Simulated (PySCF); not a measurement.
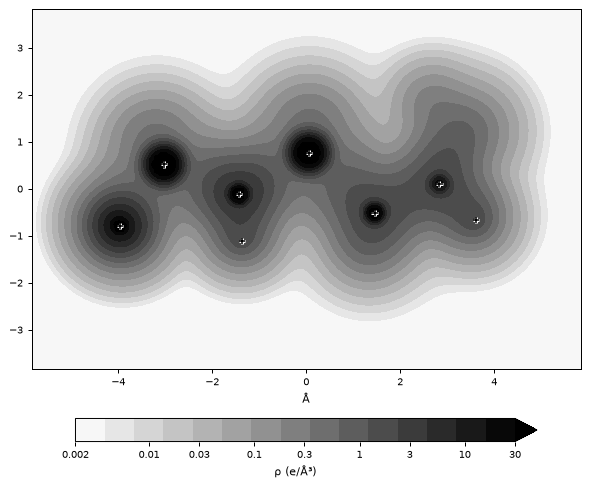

The total electron density on a plane through atoms (crosses mark nuclei in the plane).

All numbers below come from PySCF, PBE0/pcSseg-1, SCF density, gas phase, non-relativistic.

Candidates:
A. C$_{2}$H$_{11}$FN$_{2}$Si$_{2}$ (SMILES NCC[SiH2]N[SiH2]F)
B. C$_{5}$H$_{9}$ClSSi
C. C$_{4}$H$_{12}$N$_{2}$Si$_{3}$ (SMILES N#CCC[SiH2]N1[SiH2]C[SiH2]1)

Which system is this?

Candidate A: C$_{2}$H$_{11}$FN$_{2}$Si$_{2}$ on the plane of atoms Si4, N5 and Si6, which holds C, Si, N, F and H. C–C (1.53 Å): ρ at the midpoint is about 1.6 e/Å³. Si–F (1.61 Å): ρ is about 1.1 e/Å³ halfway.

Timing: 3 timed runs behind this (PBE0/pcSseg-1 NMR shielding; inputs of 17 to 21 atoms) took 65 s to 2 min of wall time each, on one thread of Arm Neoverse N1. The hosts were shared with other jobs, which can slow a run.
